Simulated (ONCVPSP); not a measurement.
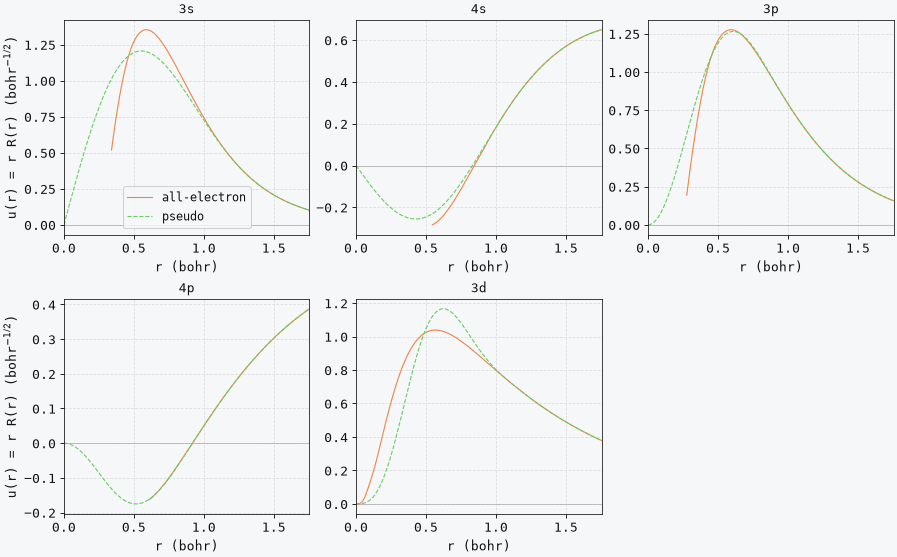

**Figure 1.** Pseudo-waves (dashed) against the all-electron radial functions (solid). The innermost oscillations of some all-electron curves aren't drawn. Reference configuration 3s2 3p6 3d10 4s1 4p1.

- Matching radii: 3s at 1.35 bohr; 4s at 1.35 bohr; 3p at 1.10 bohr; 4p at 1.10 bohr; 3d at 1.10 bohr. The curves merge smoothly, so the plot gives these only roughly.
- Nodes of the pseudo-waves: 3s has no node; 4s has a node at about 0.8 bohr; 3p has no node; 4p has a node at about 0.9 bohr; 3d has no node. A node in 4s and 4p is expected, since a lower shell of the same l is also in the valence and the two must stay orthogonal.
- Cutoffs needed: 70 Ha (loose) and 78 Ha (tight), as the cutoffs at which the residual kinetic energy of the hardest occupied pseudo-wave falls to 1 and 0.1 mHa per electron.

# Pseudopotential generation for Zn

System: zinc (Zn, Z = 30), core [Ne], reference valence 3s2 3p6 3d10 4s1 4p1, valence charge 20.
Method: ONCV potential, PBE, scalar-relativistic, made with ONCVPSP 4.0.1.

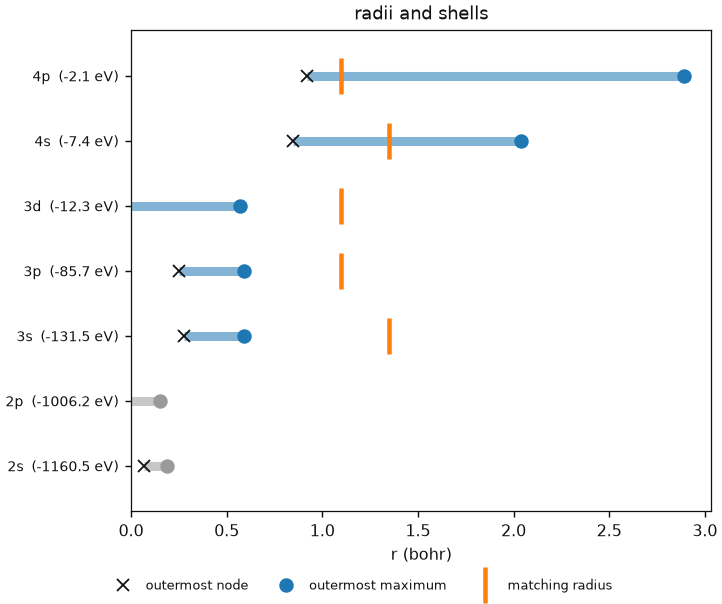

**Figure 2.** Outer shells of the all-electron reference atom: each bar runs from the outermost node (or the nucleus) to the outermost maximum of u(r); the tick is the radius chosen for the pseudo-wave. Shells without a tick have no pseudo-wave of their own. Levels, nodes and maxima are from ld1.x, scalar-relativistic.

- Radii against the shells: 3s: 1.35 bohr, outside the maximum; 3p: 1.10 bohr, outside the maximum; 3d: 1.10 bohr, outside the maximum; 4s: 1.35 bohr, between node and maximum; 4p: 1.10 bohr, between node and maximum.

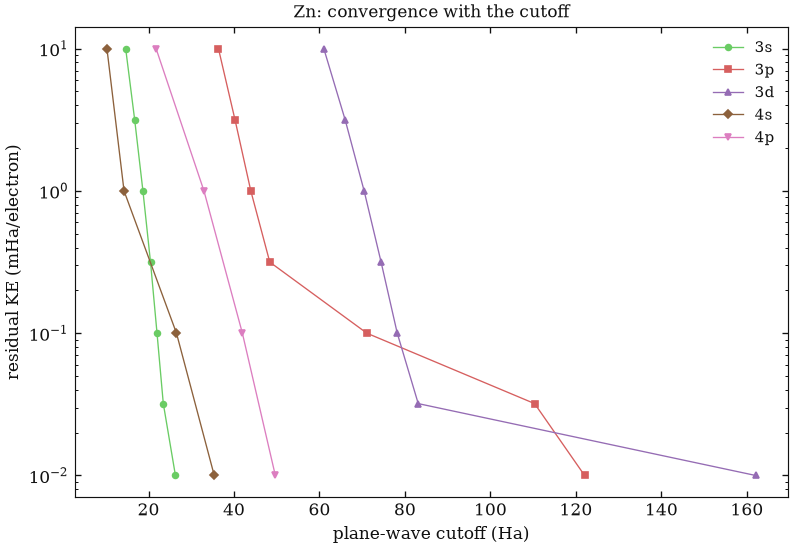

**Figure 3.** Residual kinetic energy of the pseudo-waves (the first of each channel, and further valence shells) beyond the plane-wave cutoff, as the generator prints it.

- Cutoffs for 1 mHa per electron: 3d: 70 Ha; 3p: 44 Ha; 4p: 33 Ha; 3s: 19 Ha; 4s: 14 Ha.
- Cutoffs for the occupied states: 70 Ha for 1 mHa and 78 Ha for 0.1 mHa per electron. The first is set by 3d.
- Hardest wave at 1 mHa per electron: 3d, with rc = 1.10 bohr and qcut = 12.9 1/bohr. The optimisation minimises, but can't always remove, the kinetic energy above qcut²/2 = 83.2 Ha, and a larger rc would as a rule soften the wave at some cost in transferability.

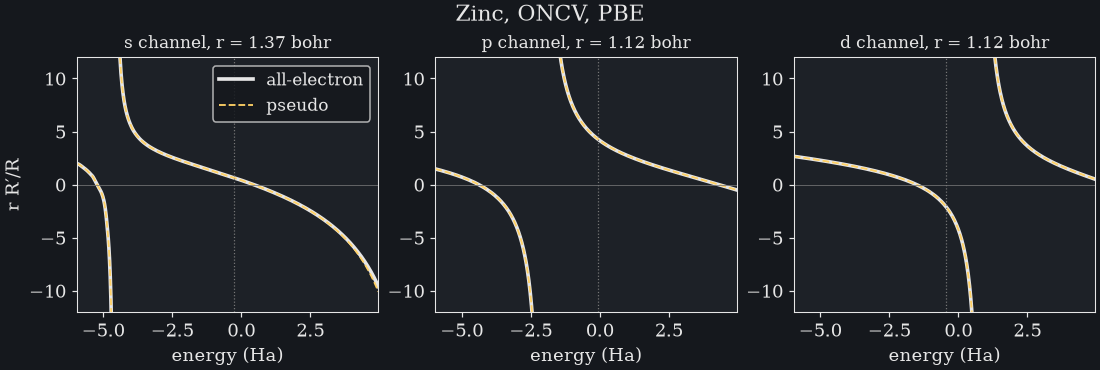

**Figure 4.** Logarithmic derivatives r R′/R at the test radius against energy, all-electron atom (solid) and pseudo-atom (dashed). Here R(r) is the radial function. The dotted line marks the reference energy of the channel. Not drawn: f: not judged.

- Poles, where the radial function vanishes at the test radius: s: all-electron at -4.6 Ha, pseudo at -4.6 Ha; p: all-electron at -2.0 Ha, pseudo at -2.0 Ha; d: all-electron at 0.9 Ha, pseudo at 0.9 Ha.
- Zeros of the logarithmic derivative: s: all-electron -5.2 and 0.4 Ha, pseudo -5.2 and 0.4 Ha; p: all-electron -4.4 and 4.3 Ha, pseudo -4.4 and 4.3 Ha; d: all-electron -1.5 Ha, pseudo -1.5 Ha.
- Ghost states: the plot shows none: pseudo and all-electron curves have the same branches in all channels drawn. The separate test gives: no bound ghost flagged; no localised positive-energy state flagged.

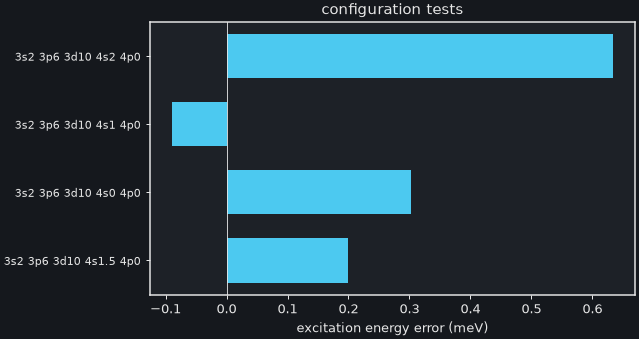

**Figure 5.** Errors, all-electron minus pseudo, of the energies of valence configurations relative to the unpolarised reference 3s2 3p6 3d10 4s1 4p1.

- Worst configuration: 3s2 3p6 3d10 4s2 4p0 (neutral): the error is +0.6 meV on an all-electron energy of -5.09 eV relative to the reference, or 0.012 %.
- Configurations within 10 meV and within 50 meV: 4 and 4 of 4.
- Errors in meV: 3s2 3p6 3d10 4s2 4p0: +0.6; 3s2 3p6 3d10 4s1 4p0: -0.1; 3s2 3p6 3d10 4s0 4p0: +0.3; 3s2 3p6 3d10 4s1.5 4p0: +0.2.

Input and output of the run follow.

### Input
```
# ATOM AND REFERENCE CONFIGURATION
# atsym  z   nc   nv     iexc    psfile
  Zn 30.00    3    5        4      upf
#
#   n    l    f
    1    0    2.00
    2    0    2.00
    2    1    6.00
    3    0    2.00
    3    1    6.00
    3    2   10.00
    4    0    1.00
    4    1    1.00
#
# PSEUDOPOTENTIAL AND OPTIMIZATION
# lmax
    2
#
#   l,   rc,      ep,       ncon, nbas, qcut
    0    1.35    0.00    4    9    8.80
    1    1.10    0.00    4    7    9.80
    2    1.10    0.00    3    7   12.90
#
# LOCAL POTENTIAL
# lloc, lpopt,  rc(5),   dvloc0
    4    3    0.70   -1.00
#
# VANDERBILT-KLEINMAN-BYLANDER PROJECTORs
# l, nproj, debl
    0    2    3.50
    1    3    3.30
    2    2    0.80
#
# MODEL CORE CHARGE
# icmod, fcfact, rcfact
    2    0.84    1.15
#
# LOG DERIVATIVE ANALYSIS
# epsh1, epsh2, depsh
   -6.00    5.00    0.04
#
# OUTPUT GRID
# rlmax, drl
    6.00    0.01
#
# TEST CONFIGURATIONS
# ncnf
    4
# nvcnf
#   n    l    f
    5
    3    0    2.00
    3    1    6.00
    3    2   10.00
    4    0    2.00
    4    1    0.00
#
    5
    3    0    2.00
    3    1    6.00
    3    2   10.00
    4    0    1.00
    4    1    0.00
#
    5
    3    0    2.00
    3    1    6.00
    3    2   10.00
    4    0    0.00
    4    1    0.00
#
    5
    3    0    2.00
    3    1    6.00
    3    2   10.00
    4    0    1.50
    4    1    0.00
#
```

Launched with:
```bash
oncvpsp.x < Zn.dat > Zn.out
```

### Output (extracts)
```
ONCVPSP  (Optimized Norm-Conservinng Vanderbilt PSeudopotential)
scalar-relativistic version 4.0.1

#   n    l    f        energy (Ha)
    1    0    2.00    -3.5014717E+02
    2    0    2.00    -4.2646294E+01
    2    1    6.00    -3.6976010E+01
    3    0    2.00    -4.8317274E+00
    3    1    6.00    -3.1477520E+00
    3    2   10.00    -4.5364362E-01
    4    0    1.00    -2.7200652E-01
    4    1    1.00    -7.7203441E-02

Reference configufation results
  iterations    35
  all-electron total energy (Ha)   -1.79583182D+03

Begin loop to  construct optimized pseudo wave functions
and semi-local pseudopoentials for all angular momenta

Calculating optimized projector #   1

 for l=   0

    Fraction of norm inside rc  0.982920
    Optimizing pswf for qcut=   8.81 a_B^-1,  ecut=  38.79 Ha
    Residual kinetic energy error=  6.33D-07 Ha

    Energy error per electron        Cutoff
         Ha          eV             Ha
         0.01000     0.27211       14.65
         0.00100     0.02721       18.69
         0.00010     0.00272       21.99
         0.00001     0.00027       26.30

Calculating optimized projector #   2

 for l=   0

    Fraction of norm inside rc  0.076287
    Optimizing pswf for qcut=   8.81 a_B^-1,  ecut=  38.79 Ha
    Residual kinetic energy error=  3.77D-06 Ha

    Energy error per electron        Cutoff
         Ha          eV             Ha
         0.01000     0.27211       10.27
         0.00100     0.02721       14.27
         0.00010     0.00272       26.54
         0.00001     0.00027       35.38

   Wellstate for l =  1  n =  6
     eigenvalue =   3.2228
     asymptotic potential =   3.7228
     half-point radius =  3.3051

Calculating optimized projector #   1

 for l=   1

    Fraction of norm inside rc  0.901458
    Optimizing pswf for qcut=   9.81 a_B^-1,  ecut=  48.12 Ha
    Residual kinetic energy error=  3.04D-04 Ha

    Energy error per electron        Cutoff
         Ha          eV             Ha
         0.01000     0.27211       36.36
         0.00100     0.02721       43.93
         0.00010     0.00272       71.09
         0.00001     0.00027      122.03

Calculating optimized projector #   2

 for l=   1

    Fraction of norm inside rc  0.012785
    Optimizing pswf for qcut=   9.81 a_B^-1,  ecut=  48.12 Ha
    Residual kinetic energy error=  1.57D-05 Ha

    Energy error per electron        Cutoff
         Ha          eV             Ha
         0.01000     0.27211       21.77
         0.00100     0.02721       32.97
         0.00010     0.00272       41.96
         0.00001     0.00027       49.67

Calculating optimized projector #   3

 for l=   1

    Fraction of norm inside rc  0.039097
    Optimizing pswf for qcut=   9.81 a_B^-1,  ecut=  48.12 Ha
    Residual kinetic energy error=  1.06D-04 Ha

    Energy error per electron        Cutoff
         Ha          eV             Ha
         0.01000     0.27211       29.81
         0.00100     0.02721       40.12
         0.00010     0.00272       48.22
         0.00001     0.00027       69.04

   Wellstate for l =  2  n =  4
     eigenvalue =   0.3464
     asymptotic potential =   0.8464
     half-point radius =  5.4873

Calculating optimized projector #   1

 for l=   2

    Fraction of norm inside rc  0.736329
    Optimizing pswf for qcut=  12.92 a_B^-1,  ecut=  83.42 Ha
    Residual kinetic energy error=  2.62D-05 Ha

    Energy error per electron        Cutoff
         Ha          eV             Ha
         0.01000     0.27211       61.01
         0.00100     0.02721       70.45
         0.00010     0.00272       78.20
         0.00001     0.00027      162.06

Calculating optimized projector #   2

 for l=   2

    Fraction of norm inside rc  0.039234
    Optimizing pswf for qcut=  12.92 a_B^-1,  ecut=  83.42 Ha
    Residual kinetic energy error=  3.07D-06 Ha

    Energy error per electron        Cutoff
         Ha          eV             Ha
         0.01000     0.27211       47.25
         0.00100     0.02721       61.48
         0.00010     0.00272       71.60
         0.00001     0.00027       79.52

Construct Vanderbilt / Kleinmman-Bylander projectors

B matrix Hermiticity error, ll=   0
   1   2    5.7839E-04

  Orthonormal projector coefficients  1.4156E+01  2.5766E+00

B matrix Hermiticity error, ll=   1
   1   2    2.2410E-04
   1   3    7.4519E-04
   2   3   -6.8695E-05

  Orthonormal projector coefficients  9.1867E+00  3.1682E+00  1.2780E+00

B matrix Hermiticity error, ll=   2
   1   2    6.9861E-05

  Orthonormal projector coefficients -8.6863E+00 -3.4740E+00

Model core correction analysis
  based on d2Exc/dn_idn_j

d2excae - all-electron derivatives

   -4.415994D-02   -4.102289D-02   -3.024267D-02   -2.011661D-03
   -6.988132D-04
   -4.102305D-02   -3.950728D-02   -2.986762D-02   -2.405285D-03
   -7.986731D-04
   -3.024301D-02   -2.986782D-02   -2.778299D-02   -6.735490D-03
   -2.557463D-03
   -2.011447D-03   -2.404878D-03   -6.734250D-03   -3.477902D-02
   -2.528900D-02
   -6.987942D-04   -7.985987D-04   -2.556288D-03   -2.528083D-02
   -3.070239D-02

d2excps - pseudofunction derivatives with no core correction

   -6.031572D-02   -4.213893D-02   -3.085194D-02   -3.284593D-03
   -8.316450D-04
   -4.214131D-02   -4.015270D-02   -3.247764D-02   -2.492338D-03
   -8.380176D-04
   -3.085251D-02   -3.247778D-02   -2.925740D-02   -6.619729D-03
   -2.582728D-03
   -3.285335D-03   -2.491934D-03   -6.618488D-03   -3.486182D-02
   -2.529475D-02
   -8.316975D-04   -8.379443D-04   -2.581553D-03   -2.528657D-02
   -3.070512D-02

rms 2nd derivative error    3.369239E-03

amplitude prefactor, scale prefactor
   14.5411    1.1368

d2excps - pseudofunction derivatives with core correction

   -4.053452D-02   -3.812970D-02   -3.021437D-02   -1.992429D-03
   -7.128967D-04
   -3.812969D-02   -3.878358D-02   -3.229046D-02   -2.232038D-03
   -7.953458D-04
   -3.021446D-02   -3.229058D-02   -2.938945D-02   -6.572260D-03
   -2.573748D-03
   -1.992207D-03   -2.231624D-03   -6.571019D-03   -3.477757D-02
   -2.528717D-02
   -7.128740D-04   -7.952704D-04   -2.572574D-03   -2.527899D-02
   -3.070385D-02

rms 2nd derivative error    1.339353E-03

Pseudoatom total energy -223.685530

Diagnostic tests using Vanderbilt-Kleinman-Bylander pseudopotentials
  1 or more projectors used as specified by nproj input data

   l    rcore       rmatch      e in        delta e   norm test  slope test

   0   1.3552902   1.3964398  -4.8317274   0.0000075   1.0002716   1.0002364
   0   1.3552902   1.3964398  -0.2720065   0.0000036   1.0000308   1.0000227

   1   1.1058621   1.1394384  -3.1477520   0.0000746   1.0002216   1.0002534
   1   1.1058621   1.1394384  -0.0772034   0.0000062   1.0001363   1.0000914
   1   1.1058621   1.1394384   3.2227966   0.0003553   1.0004181   1.0004181

   2   1.1058621   1.1394384  -0.4536436  -0.0000958   1.0001300   1.0000515
   2   1.1058621   1.1394384   0.3463564  -0.0000327   1.0002626   1.0002626

 Testing for bound ghosts
   n   l    E NL Schr. Eq   E Basis Diag.   E Cutoff

   1   0       -4.831720       -4.831719    191.34
   2   0       -0.272003       -0.190742    191.34

   2   1       -3.147677       -3.147642    248.35
   3   1       -0.077197        0.343685    248.35

   3   2       -0.453739       -0.446829    211.12

 Testing for highly-localized positive-energy ghosts
       l    <radius>/rc     E Basis Diag.   E Cutoff

Test configuration 0

   n   l     f        eae           eps        diff
   1   0  2.0000 -350.14717402
   2   0  2.0000  -42.64629352
   2   1  6.0000  -36.97601048
   3   0  2.0000   -4.83172740   -4.83171989    7.50D-06
   3   1  6.0000   -3.14775197   -3.14767733    7.46D-05
   3   2 10.0000   -0.45364362   -0.45373944   -9.58D-05
   4   0  1.0000   -0.27200652   -0.27200293    3.59D-06
   4   1  1.0000   -0.07720344   -0.07719722    6.22D-06

    Total energies and differences
      AE_ref= -1.79583182D+03  AE_tst= -1.79583182D+03  dif=  0.00D+00
      PS_ref= -2.23685530D+02  PS_tst= -2.23685530D+02  dif= -3.30D-12
      PSP excitation error=  3.30D-12

Test configuration 1

   n   l     f        eae           eps        diff
   1   0  2.0000 -350.06445616
   2   0  2.0000  -42.56792348
   2   1  6.0000  -36.89736575
   3   0  2.0000   -4.74920109   -4.74875653    4.45D-04
   3   1  6.0000   -3.06498485   -3.06487554    1.09D-04
   3   2 10.0000   -0.37265387   -0.37263133    2.25D-05
   4   0  2.0000   -0.21971926   -0.21973196   -1.27D-05

    Total energies and differences
      AE_ref= -1.79583182D+03  AE_tst= -1.79601874D+03  dif= -1.87D-01
      PS_ref= -2.23685530D+02  PS_tst= -2.23872482D+02  dif= -1.87D-01
      PSP excitation error=  2.33D-05

Test configuration 2

   n   l     f        eae           eps        diff
   1   0  2.0000 -350.42135238
   2   0  2.0000  -42.91734076
   2   1  6.0000  -37.24740084
   3   0  2.0000   -5.10449800   -5.10426242    2.36D-04
   3   1  6.0000   -3.42081080   -3.42062178    1.89D-04
   3   2 10.0000   -0.72618666   -0.72636013   -1.73D-04
   4   0  1.0000   -0.51441851   -0.51437569    4.28D-05

    Total energies and differences
      AE_ref= -1.79583182D+03  AE_tst= -1.79565534D+03  dif=  1.76D-01
      PS_ref= -2.23685530D+02  PS_tst= -2.23509055D+02  dif=  1.76D-01
      PSP excitation error= -3.31D-06

Test configuration 3

   n   l     f        eae           eps        diff
   1   0  2.0000 -350.83756540
   2   0  2.0000  -43.32207430
   2   1  6.0000  -37.65307431
   3   0  2.0000   -5.51656336   -5.51696294   -4.00D-04
   3   1  6.0000   -3.83325218   -3.83308647    1.66D-04
   3   2 10.0000   -1.13393886   -1.13445685   -5.18D-04

    Total energies and differences
      AE_ref= -1.79583182D+03  AE_tst= -1.79497759D+03  dif=  8.54D-01
      PS_ref= -2.23685530D+02  PS_tst= -2.22831317D+02  dif=  8.54D-01
      PSP excitation error=  1.11D-05

Test configuration 4

   n   l     f        eae           eps        diff
   1   0  2.0000 -350.23462432
   2   0  2.0000  -42.73487074
   2   1  6.0000  -37.06457964
   3   0  2.0000   -4.91883836   -4.91845836    3.80D-04
   3   1  6.0000   -3.23488610   -3.23473286    1.53D-04
   3   2 10.0000   -0.54168224   -0.54174467   -6.24D-05
   4   0  1.5000   -0.36163465   -0.36162582    8.83D-06

    Total energies and differences
      AE_ref= -1.79583182D+03  AE_tst= -1.79587392D+03  dif= -4.21D-02
      PS_ref= -2.23685530D+02  PS_tst= -2.23727645D+02  dif= -4.21D-02
      PSP excitation error=  7.34D-06
```

### Summary

- outcome: generated
- cutoffs needed: 70 Ha and 78 Ha (the cutoffs at which the residual kinetic energy of the hardest occupied pseudo-wave falls to 1 and 0.1 mHa per electron)
- ghost test: no bound ghost flagged; no localised positive-energy state flagged
- largest excitation error: +0.6 meV (all-electron minus pseudo) for 3s2 3p6 3d10 4s2 4p0, out of 4 test configurations
- rms error of d²Exc/dni dnj: 3.37 mHa without and 1.34 mHa with the model core
- range over which the phases arctan(r R′/R) at the test radius agree within 0.05 rad (a looser test near the poles than one of phase shifts): s: over the whole range computed; p: over the whole range computed; d: over the whole range computed; f: not judged, local potential alone
- hardware: 1 CPU thread, shared host
- wall time: 8.4 s
